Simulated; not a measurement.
Zn$_{32}$MgS$_{32}$: geometry relaxation (part 1 of 2)

Zn$_{32}$MgS$_{32}$ (defect cell, 65 atoms in the cell), computed with DFT, PBEsol, PAW, plane waves.

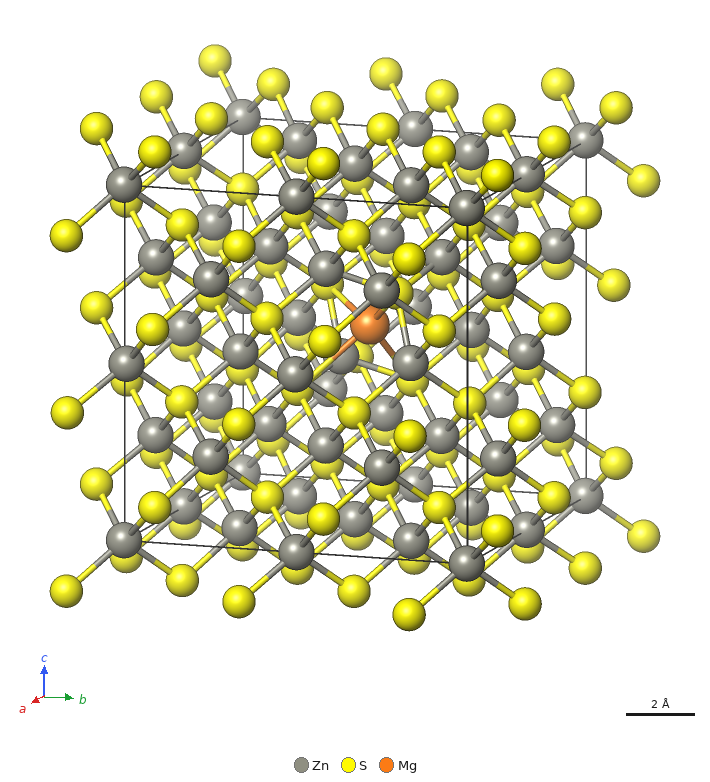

Fig. 1: The starting structure (ball-and-stick view of the cell of the calculation, seen slightly off an axis; bonded neighbours outside the cell are drawn too). An atom can appear more than once, as a periodic image.

## Input file
```yaml
crystal:
  lattice:
    - [10.712536, 0.000000, 0.000000]
    - [0.000000, 10.712536, 0.000000]
    - [0.000000, 0.000000, 10.712536]
  atoms:
    - { symbol: Zn, position: [0.998618, 0.997336, 0.000730] }
    - { symbol: Zn, position: [0.998062, 0.004495, 0.497484] }
    - { symbol: Zn, position: [0.998082, 0.500193, 0.000152] }
    - { symbol: Zn, position: [0.003201, 0.498286, 0.501171] }
    - { symbol: Zn, position: [0.500681, 0.000073, 0.001222] }
    - { symbol: Zn, position: [0.497971, 0.997525, 0.501030] }
    - { symbol: Zn, position: [0.500783, 0.498270, 0.998105] }
    - { symbol: Zn, position: [0.440581, 0.437752, 0.440774] }
    - { symbol: Zn, position: [0.249913, 0.248728, 0.998368] }
    - { symbol: Zn, position: [0.250758, 0.246011, 0.500433] }
    - { symbol: Zn, position: [0.250659, 0.750434, 0.999502] }
    - { symbol: Zn, position: [0.248782, 0.752095, 0.499158] }
    - { symbol: Zn, position: [0.750193, 0.248528, 0.004042] }
    - { symbol: Zn, position: [0.750642, 0.251346, 0.501049] }
    - { symbol: Zn, position: [0.748845, 0.748783, 0.000707] }
    - { symbol: Zn, position: [0.750432, 0.747628, 0.501101] }
    - { symbol: Zn, position: [0.250086, 0.002062, 0.248411] }
    - { symbol: Zn, position: [0.251349, 0.000341, 0.752163] }
    - { symbol: Zn, position: [0.251872, 0.501266, 0.248799] }
    - { symbol: Zn, position: [0.249748, 0.504171, 0.747466] }
    - { symbol: Zn, position: [0.750657, 0.003224, 0.249399] }
    - { symbol: Zn, position: [0.743664, 0.002621, 0.748068] }
    - { symbol: Zn, position: [0.749074, 0.499473, 0.252424] }
    - { symbol: Zn, position: [0.750945, 0.501323, 0.750251] }
    - { symbol: Zn, position: [0.000003, 0.250683, 0.252697] }
    - { symbol: Zn, position: [0.999429, 0.251533, 0.751565] }
    - { symbol: Zn, position: [0.998782, 0.749865, 0.254274] }
    - { symbol: Zn, position: [0.999298, 0.749463, 0.752486] }
    - { symbol: Zn, position: [0.500697, 0.246629, 0.249099] }
    - { symbol: Zn, position: [0.499789, 0.251105, 0.748978] }
    - { symbol: Zn, position: [0.497095, 0.749782, 0.248233] }
    - { symbol: Zn, position: [0.500058, 0.753218, 0.751809] }
    - { symbol: S, position: [0.123146, 0.130198, 0.124990] }
    - { symbol: S, position: [0.125178, 0.124328, 0.625916] }
    - { symbol: S, position: [0.126737, 0.623377, 0.125664] }
    - { symbol: S, position: [0.124814, 0.626896, 0.625043] }
    - { symbol: S, position: [0.627435, 0.123896, 0.123726] }
    - { symbol: S, position: [0.625042, 0.124457, 0.625765] }
    - { symbol: S, position: [0.625126, 0.623878, 0.126876] }
    - { symbol: S, position: [0.687766, 0.686294, 0.681701] }
    - { symbol: S, position: [0.374722, 0.374324, 0.123578] }
    - { symbol: S, position: [0.373169, 0.374153, 0.627246] }
    - { symbol: S, position: [0.373626, 0.875471, 0.120862] }
    - { symbol: S, position: [0.372595, 0.870506, 0.627652] }
    - { symbol: S, position: [0.874569, 0.372785, 0.122890] }
    - { symbol: S, position: [0.875494, 0.371772, 0.625984] }
    - { symbol: S, position: [0.874832, 0.874142, 0.126790] }
    - { symbol: S, position: [0.876159, 0.874798, 0.623205] }
    - { symbol: S, position: [0.373774, 0.126199, 0.371768] }
    - { symbol: S, position: [0.376428, 0.127985, 0.878062] }
    - { symbol: S, position: [0.376175, 0.623897, 0.373437] }
    - { symbol: S, position: [0.373407, 0.627585, 0.872879] }
    - { symbol: S, position: [0.874543, 0.122801, 0.374457] }
    - { symbol: S, position: [0.876034, 0.125040, 0.872397] }
    - { symbol: S, position: [0.876640, 0.626790, 0.376759] }
    - { symbol: S, position: [0.873917, 0.625283, 0.874400] }
    - { symbol: S, position: [0.124384, 0.375347, 0.375659] }
    - { symbol: S, position: [0.123864, 0.375920, 0.876443] }
    - { symbol: S, position: [0.125377, 0.875740, 0.375135] }
    - { symbol: S, position: [0.123073, 0.872082, 0.872721] }
    - { symbol: S, position: [0.622075, 0.373283, 0.378211] }
    - { symbol: S, position: [0.624027, 0.373153, 0.875409] }
    - { symbol: S, position: [0.622297, 0.875881, 0.371962] }
    - { symbol: S, position: [0.625809, 0.874910, 0.875602] }
    - { symbol: Mg, position: [0.561372, 0.563433, 0.560405] }
  symmetry: { detect: false }
kpoints:
  mp_grid: { grid: [1, 1, 1], shift: [0.25, 0.25, 0.25] }
hamiltonian:
  xc: pbesol
scf:
  occupations: { method: fermi_dirac, width: 0.01 }
relax:
  f_tol: 0.03
  max_steps: 80
  escape_saddle: false
  adjacent_minimum: "off"
output:
  forces: true
  eigenvalues: true
  populations: true
```

Launch command:
```bash
dft run in.yaml --threads 4 --pin off --max-ram 61750MiB --runs-dir r --events-out ev --progress --plain --backend cuda --devices 0, --max-vram 37GiB
```

## Log
```
Pseudopotentials: kind: paw
Functional definition: PBEsol
  exchange = pbesol_x
  correlation = pbesol_c
Crystal: 65 atoms, lattice volume = 1229.354 Å³
Basis set: ecut = 420 eV, 23871 PW (Γ), exchange–correlation on 144×144×144 points (8 copies of the dense FFT grid, shifted against one another)
Bands: 358, of which v1, the nominal top of the filled ones, is band 293 counted from 1 (292 counted from 0)
Symmetry: 1 space group operations
k-points: 1
Non-local potential: Zn, projectors of the file, l = 0: 2, l = 1: 2, l = 2: 3, l = 3: 1
Non-local potential: S, projectors of the file, l = 0: 2, l = 1: 2, l = 2: 2
Non-local potential: Mg, projectors of the file, l = 0: 3, l = 1: 2, l = 2: 1
PAW form: soft (Blöchl's): semilocal exchange-correlation on the pseudo side does not see the compensation charge
PAW frozen core: Zn, regenerated for the run's functional, and the local potential with it (the file was generated under x = pbe(κ = 0.804, μ = 0.2195149727645171), c = pbe(β = 0.06672455060314922))
PAW frozen core: S, regenerated for the run's functional, and the local potential with it (the file was generated under x = pbe(κ = 0.804, μ = 0.2195149727645171), c = pbe(β = 0.06672455060314922))
PAW frozen core: Mg, regenerated for the run's functional, and the local potential with it (the file was generated under x = pbe(κ = 0.804, μ = 0.2195149727645171), c = pbe(β = 0.06672455060314922))
PAW one-centre angular grid: Zn, 590 points (default); XC on 64 Gauss nodes
PAW one-centre angular grid: S, 110 points (default); XC on 64 Gauss nodes
PAW one-centre angular grid: Mg, 110 points (default); XC on 64 Gauss nodes
Initial density: superposition of atomic densities (neutral atoms: chi_scale 0, normalization atom), corrected by the library's trained network
Initial wavefunctions: pseudopotential atomic-orbital guess
Functional: x = pbesol(κ = 0.804, μ = 0.12345679012345678), c = pbesol(β = 0.046)
SCF iter   1: F=—  HF=-135264.629667 eV  |F-HF|=—  |Δ(HF+E_count)|=         —  Δρ=7.45e-3  dr2=1.69e0  ethr=1.77e-3  ⟨swp⟩=6.0  Hψ=1530  notcnv=0  defer=27
preconditioner: auto → Resta (q_TF=auto, 2.411 Å⁻¹)  ε∞=6.8  [insulator: Δε(μ)=0.381 eV  Ē_g=10.600 eV  σ=0.010 eV  W_gap=1.00  n_scr=256 (ndim 8)  ℏωp=25.5 eV  f_vac=0.020  D(μ)=0.00/eV (n_scr^D=0)  ε∞_Penn≈6.8]
SCF iter   2: F=—  HF=-135264.293583 eV  |F-HF|=—  |Δ(HF+E_count)|=   3.36e-1  Δρ=3.20e-3  dr2=4.08e-1  ethr=2.89e-4  ⟨swp⟩=3.0  Hψ=420  notcnv=0  defer=60
SCF iter   3: F=—  HF=-135264.218862 eV  |F-HF|=—  |Δ(HF+E_count)|=   7.47e-2  Δρ=2.70e-3  dr2=6.77e-2  ethr=6.97e-5  ⟨swp⟩=3.0  Hψ=562  notcnv=0  defer=60
SCF iter   4: F=—  HF=-135264.187356 eV  |F-HF|=—  |Δ(HF+E_count)|=   3.15e-2  Δρ=7.22e-4  dr2=8.68e-3  ethr=1.16e-5  ⟨swp⟩=2.0  Hψ=669  notcnv=0  defer=60
SCF iter   5: F=—  HF=-135264.190891 eV  |F-HF|=—  |Δ(HF+E_count)|=   3.54e-3  Δρ=2.31e-4  dr2=1.25e-3  ethr=1.48e-6  ⟨swp⟩=2.0  Hψ=596  notcnv=0  defer=60
SCF iter   6: F=—  HF=-135264.191049 eV  |F-HF|=—  |Δ(HF+E_count)|=   1.57e-4  Δρ=1.29e-4  dr2=6.59e-4  ethr=2.14e-7  ⟨swp⟩=2.0  Hψ=559  notcnv=0  defer=60
SCF iter   7: F=—  HF=-135264.191016 eV  |F-HF|=—  |Δ(HF+E_count)|=   3.22e-5  Δρ=5.35e-5  dr2=8.09e-5  ethr=1.12e-7  ⟨swp⟩=2.0  Hψ=556  notcnv=0  defer=60
SCF iter   8: F=-135264.191018 eV  HF=-135264.191024 eV  |F-HF|=6.13e-6  |Δ(HF+E_count)|=   7.88e-6  Δρ=2.74e-5  dr2=9.63e-6  ethr=3.84e-9  ⟨swp⟩=14.0  Hψ=2173  notcnv=0
SCF 1 converged in 8 iterations: F = -135264.191018 eV  dr2 = 9.63e-6
  greatest PAW one-centre occupation: 1.000 electrons in one spin orbital (limit 2), on the Mg atom at site 64 (counted from 0), in its partial waves of l = 0
relax step   1: F+E_penalty+E_count = -135264.19101813 eV  Δ(F+E_penalty+E_count) = +0.000e0 eV  max|allowed force component| = 1.597e0 eV/Å  Δτ_max = 0.0000 Å  (8 SCF iters, dr2 threshold 2.25e-5 eV, accepted)
Initial density: handed on by an earlier stage of this run
Initial wavefunctions: those handed on with the density
iter 1 solved again at ethr=3.63e-5 eV; its pass at ethr=3.10e-3 eV (dr2=2.12e-1 eV) is discarded
SCF iter   1: F=—  HF=-135265.132944 eV  |F-HF|=—  |Δ(HF+E_count)|=         —  Δρ=4.47e-3  dr2=2.11e-1  ethr=3.63e-5  ⟨swp⟩=2.0  Hψ=1270  notcnv=0  defer=60
preconditioner: auto → Resta (q_TF=auto, 2.411 Å⁻¹)  ε∞=6.7  [insulator: Δε(μ)=0.156 eV  Ē_g=10.641 eV  σ=0.010 eV  W_gap=1.00  n_scr=256 (ndim 8)  ℏωp=25.5 eV  f_vac=0.013  D(μ)=0.16/eV (n_scr^D=0)  ε∞_Penn≈6.7]
SCF iter   2: F=—  HF=-135265.109186 eV  |F-HF|=—  |Δ(HF+E_count)|=   2.38e-2  Δρ=2.42e-3  dr2=7.24e-2  ethr=3.60e-5  ⟨swp⟩=2.0  Hψ=560  notcnv=0  defer=60
SCF iter   3: F=—  HF=-135265.105380 eV  |F-HF|=—  |Δ(HF+E_count)|=   3.81e-3  Δρ=1.35e-3  dr2=2.68e-2  ethr=1.23e-5  ⟨swp⟩=2.0  Hψ=560  notcnv=0  defer=60
SCF iter   4: F=—  HF=-135265.102764 eV  |F-HF|=—  |Δ(HF+E_count)|=   2.62e-3  Δρ=2.64e-4  dr2=1.02e-3  ethr=4.57e-6  ⟨swp⟩=2.0  Hψ=620  notcnv=0  defer=60
SCF iter   5: F=—  HF=-135265.102824 eV  |F-HF|=—  |Δ(HF+E_count)|=   6.06e-5  Δρ=2.09e-4  dr2=4.10e-4  ethr=1.73e-7  ⟨swp⟩=2.0  Hψ=586  notcnv=0  defer=60
SCF iter   6: F=—  HF=-135265.102652 eV  |F-HF|=—  |Δ(HF+E_count)|=   1.72e-4  Δρ=4.13e-5  dr2=4.10e-5  ethr=7.00e-8  ⟨swp⟩=2.0  Hψ=555  notcnv=0  defer=60
SCF iter   7: F=-135265.102650 eV  HF=-135265.102660 eV  |F-HF|=9.86e-6  |Δ(HF+E_count)|=   7.65e-6  Δρ=2.54e-5  dr2=1.07e-5  ethr=7.00e-9  ⟨swp⟩=11.0  Hψ=1478  notcnv=0
SCF 2 converged in 7 iterations: F = -135265.102650 eV  dr2 = 1.07e-5
relax step   2: F+E_penalty+E_count = -135265.10265008 eV  Δ(F+E_penalty+E_count) = -9.116e-1 eV  max|allowed force component| = 8.203e-1 eV/Å  Δτ_max = 0.1368 Å  (7 SCF iters, dr2 threshold 1.00e-4 eV, accepted)
preconditioner: auto → Resta (q_TF=auto, 2.411 Å⁻¹)  ε∞=6.7  [insulator: Δε(μ)=0.421 eV  Ē_g=10.642 eV  σ=0.010 eV  W_gap=1.00  n_scr=256 (ndim 8)  ℏωp=25.5 eV  f_vac=0.013  D(μ)=0.00/eV (n_scr^D=0)  ε∞_Penn≈6.7]
relax step   3: F+E_penalty+E_count = -135265.52793231 eV  Δ(F+E_penalty+E_count) = -4.253e-1 eV  max|allowed force component| = 7.380e-1 eV/Å  Δτ_max = 0.2000 Å  (7 SCF iters, dr2 threshold 4.21e-5 eV, accepted)
preconditioner: auto → Resta (q_TF=auto, 2.411 Å⁻¹)  ε∞=6.7  [insulator: Δε(μ)=0.556 eV  Ē_g=10.632 eV  σ=0.010 eV  W_gap=1.00  n_scr=256 (ndim 8)  ℏωp=25.5 eV  f_vac=0.013  D(μ)=0.00/eV (n_scr^D=0)  ε∞_Penn≈6.7]
relax step   4: F+E_penalty+E_count = -135266.03995060 eV  Δ(F+E_penalty+E_count) = -5.120e-1 eV  max|allowed force component| = 1.156e0 eV/Å  Δτ_max = 0.1956 Å  (6 SCF iters, dr2 threshold 1.00e-4 eV, accepted)
preconditioner: auto → Resta (q_TF=auto, 2.411 Å⁻¹)  ε∞=6.7  [insulator: Δε(μ)=0.706 eV  Ē_g=10.626 eV  σ=0.010 eV  W_gap=1.00  n_scr=256 (ndim 8)  ℏωp=25.5 eV  f_vac=0.014  D(μ)=0.00/eV (n_scr^D=0)  ε∞_Penn≈6.7]
relax step   5: F+E_penalty+E_count = -135266.57266608 eV  Δ(F+E_penalty+E_count) = -5.327e-1 eV  max|allowed force component| = 1.446e0 eV/Å  Δτ_max = 0.1960 Å  (5 SCF iters, dr2 threshold 1.00e-4 eV, accepted)
preconditioner: auto → Resta (q_TF=auto, 2.411 Å⁻¹)  ε∞=6.7  [insulator: Δε(μ)=0.979 eV  Ē_g=10.638 eV  σ=0.010 eV  W_gap=1.00  n_scr=256 (ndim 8)  ℏωp=25.5 eV  f_vac=0.015  D(μ)=0.00/eV (n_scr^D=0)  ε∞_Penn≈6.7]
relax step   6: F+E_penalty+E_count = -135267.14856337 eV  Δ(F+E_penalty+E_count) = -5.759e-1 eV  max|allowed force component| = 9.814e-1 eV/Å  Δτ_max = 0.1945 Å  (6 SCF iters, dr2 threshold 1.00e-4 eV, accepted)
preconditioner: auto → Resta (q_TF=auto, 2.411 Å⁻¹)  ε∞=6.7  [insulator: Δε(μ)=1.158 eV  Ē_g=10.654 eV  σ=0.010 eV  W_gap=1.00  n_scr=256 (ndim 8)  ℏωp=25.5 eV  f_vac=0.016  D(μ)=0.00/eV (n_scr^D=0)  ε∞_Penn≈6.7]
relax step   7: F+E_penalty+E_count = -135267.53768760 eV  Δ(F+E_penalty+E_count) = -3.891e-1 eV  max|allowed force component| = 4.202e-1 eV/Å  Δτ_max = 0.2000 Å  (6 SCF iters, dr2 threshold 1.00e-4 eV, accepted)
preconditioner: auto → Resta (q_TF=auto, 2.411 Å⁻¹)  ε∞=6.7  [insulator: Δε(μ)=1.273 eV  Ē_g=10.665 eV  σ=0.010 eV  W_gap=1.00  n_scr=256 (ndim 8)  ℏωp=25.5 eV  f_vac=0.016  D(μ)=0.00/eV (n_scr^D=0)  ε∞_Penn≈6.7]
relax step   8: F+E_penalty+E_count = -135267.69060132 eV  Δ(F+E_penalty+E_count) = -1.529e-1 eV  max|allowed force component| = 1.238e-1 eV/Å  Δτ_max = 0.2000 Å  (6 SCF iters, dr2 threshold 3.24e-5 eV, accepted)
preconditioner: auto → Resta (q_TF=auto, 2.411 Å⁻¹)  ε∞=6.7  [insulator: Δε(μ)=1.335 eV  Ē_g=10.674 eV  σ=0.010 eV  W_gap=1.00  n_scr=256 (ndim 8)  ℏωp=25.5 eV  f_vac=0.016  D(μ)=0.00/eV (n_scr^D=0)  ε∞_Penn≈6.7]
SCF 9 converged in 8 iterations: F = -135267.758815 eV  dr2 = 2.97e-7
relax step   9: F+E_penalty+E_count = -135267.75881523 eV  Δ(F+E_penalty+E_count) = -6.821e-2 eV  max|allowed force component| = 5.859e-2 eV/Å  Δτ_max = 0.2000 Å  (8 SCF iters, dr2 threshold 1.33e-6 eV, accepted)
SCF iter   1: F=—  HF=-135267.767066 eV  |F-HF|=—  |Δ(HF+E_count)|=         —  Δρ=1.19e-3  dr2=9.39e-3  ethr=2.16e-5  ⟨swp⟩=5.0  Hψ=791  notcnv=0  defer=58
preconditioner: auto → Resta (q_TF=auto, 2.411 Å⁻¹)  ε∞=6.7  [insulator: Δε(μ)=1.302 eV  Ē_g=10.680 eV  σ=0.010 eV  W_gap=1.00  n_scr=256 (ndim 8)  ℏωp=25.5 eV  f_vac=0.016  D(μ)=0.00/eV (n_scr^D=0)  ε∞_Penn≈6.7]
SCF iter   2: F=—  HF=-135267.765016 eV  |F-HF|=—  |Δ(HF+E_count)|=   2.05e-3  Δρ=6.07e-4  dr2=2.09e-3  ethr=1.60e-6  ⟨swp⟩=2.0  Hψ=708  notcnv=0  defer=58
SCF iter   3: F=—  HF=-135267.765217 eV  |F-HF|=—  |Δ(HF+E_count)|=   2.01e-4  Δρ=9.53e-5  dr2=9.05e-5  ethr=3.57e-7  ⟨swp⟩=2.0  Hψ=597  notcnv=0  defer=58
SCF iter   4: F=—  HF=-135267.766598 eV  |F-HF|=—  |Δ(HF+E_count)|=   1.38e-3  Δρ=8.05e-5  dr2=5.19e-5  ethr=1.54e-8  ⟨swp⟩=2.0  Hψ=593  notcnv=0  defer=58
SCF iter   5: F=—  HF=-135267.766573 eV  |F-HF|=—  |Δ(HF+E_count)|=   2.45e-5  Δρ=1.61e-5  dr2=4.49e-6  ethr=8.86e-9  ⟨swp⟩=2.0  Hψ=557  notcnv=0  defer=58
SCF iter   6: F=—  HF=-135267.766573 eV  |F-HF|=—  |Δ(HF+E_count)|=   1.24e-8  Δρ=5.22e-6  dr2=5.22e-7  ethr=7.65e-10  ⟨swp⟩=2.0  Hψ=557  notcnv=0  defer=58
SCF iter   7: F=—  HF=-135267.766574 eV  |F-HF|=—  |Δ(HF+E_count)|=   1.43e-7  Δρ=4.11e-6  dr2=1.43e-7  ethr=1.71e-11  ⟨swp⟩=12.0  Hψ=1755  notcnv=0
SCF iter   8: F=-135267.766573 eV  HF=-135267.766573 eV  |F-HF|=1.49e-8  |Δ(HF+E_count)|=   6.35e-8  Δρ=1.26e-6  dr2=2.08e-8  ethr=1.71e-11  ⟨swp⟩=4.0  Hψ=1201  notcnv=0
SCF 10 converged in 8 iterations: F = -135267.766573 eV  dr2 = 2.08e-8
relax step  10: F+E_penalty+E_count = -135267.76657342 eV  Δ(F+E_penalty+E_count) = -7.758e-3 eV  max|allowed force component| = 3.401e-2 eV/Å  Δτ_max = 0.0451 Å  (8 SCF iters, accepted)
SCF iter   1: F=—  HF=-135267.765749 eV  |F-HF|=—  |Δ(HF+E_count)|=         —  Δρ=3.46e-4  dr2=5.70e-4  ethr=1.76e-6  ⟨swp⟩=4.0  Hψ=861  notcnv=0  defer=58
preconditioner: auto → Resta (q_TF=auto, 2.411 Å⁻¹)  ε∞=6.7  [insulator: Δε(μ)=1.287 eV  Ē_g=10.675 eV  σ=0.010 eV  W_gap=1.00  n_scr=256 (ndim 8)  ℏωp=25.5 eV  f_vac=0.016  D(μ)=0.00/eV (n_scr^D=0)  ε∞_Penn≈6.7]
SCF iter   2: F=—  HF=-135267.765692 eV  |F-HF|=—  |Δ(HF+E_count)|=   5.70e-5  Δρ=1.84e-4  dr2=1.54e-4  ethr=9.72e-8  ⟨swp⟩=2.0  Hψ=704  notcnv=0  defer=58
SCF iter   3: F=—  HF=-135267.765698 eV  |F-HF|=—  |Δ(HF+E_count)|=   6.36e-6  Δρ=2.92e-5  dr2=7.88e-6  ethr=2.63e-8  ⟨swp⟩=2.0  Hψ=593  notcnv=0  defer=58
SCF iter   4: F=—  HF=-135267.767396 eV  |F-HF|=—  |Δ(HF+E_count)|=   1.70e-3  Δρ=2.06e-5  dr2=3.52e-6  ethr=1.35e-9  ⟨swp⟩=3.0  Hψ=596  notcnv=0  defer=58
SCF iter   5: F=—  HF=-135267.767395 eV  |F-HF|=—  |Δ(HF+E_count)|=   1.24e-6  Δρ=7.27e-6  dr2=5.13e-7  ethr=6.00e-10  ⟨swp⟩=2.0  Hψ=557  notcnv=0  defer=58
SCF iter   6: F=-135267.767395 eV  HF=-135267.767395 eV  |F-HF|=6.17e-8  |Δ(HF+E_count)|=   7.79e-8  Δρ=2.47e-6  dr2=5.86e-8  ethr=1.71e-11  ⟨swp⟩=10.0  Hψ=1688  notcnv=0
SCF 11 converged in 6 iterations: F = -135267.767395 eV  dr2 = 5.86e-8
relax step  11: F+E_penalty+E_count = -135267.76739467 eV  Δ(F+E_penalty+E_count) = -8.212e-4 eV  max|allowed force component| = 1.246e-2 eV/Å  Δτ_max = 0.0228 Å  (6 SCF iters, accepted)
```

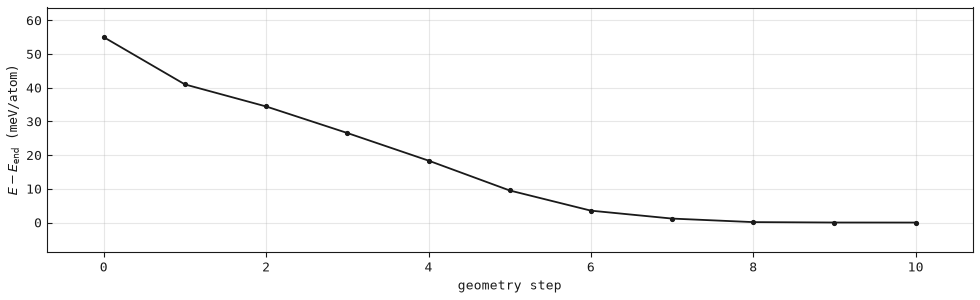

Fig. 2: Progress of the relaxation, step by step (the first geometry is step 0 here and step 1 in the log).

Time and hardware: the PBEsol relaxation behind this (65 atoms in its input) needed 30 s of wall time on one NVIDIA H100 GPU, with 4 threads of AMD EPYC 7R13. The host was shared, and the program was a development build.
